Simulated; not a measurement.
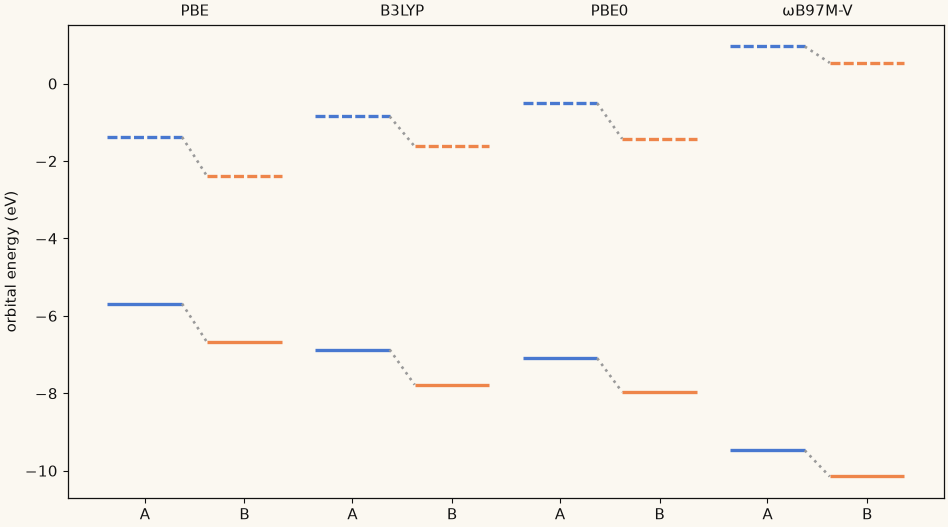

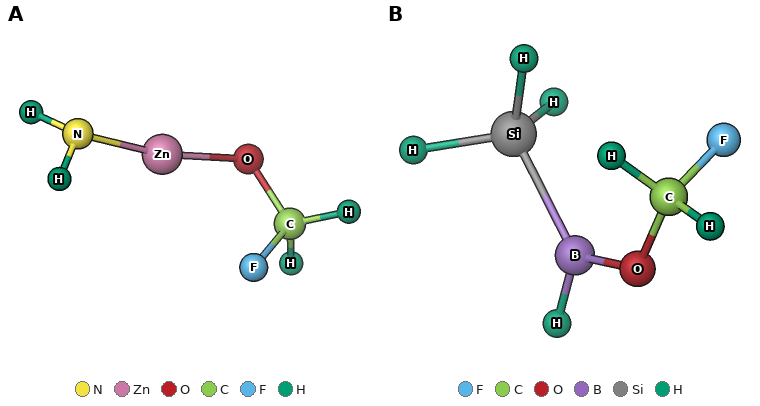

One change: A, CH₄FNOZn (SMILES [NH2][Zn][O]CF), becomes B, CH₆BFOSi (SMILES FCOB[SiH3]). ZnNH₂ (bound through Zn) on O is replaced by BSiH₄ (bound through B). HOMO (solid) and LUMO (dashed) computed in def2-TZVPP at PBE0-D4/def2-TZVP geometries, both minima by their frequencies, gas phase. Empty levels above zero depend strongly on the basis.

**What does the change do to HOMO and LUMO?**

PBE: the HOMO falls by 0.99 eV, the LUMO falls by 1.01 eV, and the separation goes from 4.31 to 4.29 eV. B3LYP: the HOMO falls by 0.91 eV, the LUMO falls by 0.77 eV, and the separation goes from 6.02 to 6.16 eV. PBE0: the HOMO falls by 0.87 eV, the LUMO falls by 0.92 eV, and the separation goes from 6.59 to 6.54 eV. ωB97M-V: the HOMO falls by 0.67 eV, the LUMO falls by 0.42 eV, and the separation goes from 10.43 to 10.69 eV.

**Do the functionals agree on the effect?**

They agree on the direction for both levels; the HOMO shift lies between −0.99 and −0.67 eV and the LUMO shift between −1.01 and −0.42 eV, while the separations themselves differ by up to 6.4 eV between functionals.

Known limits of this run: one conformer of each flexible molecule.
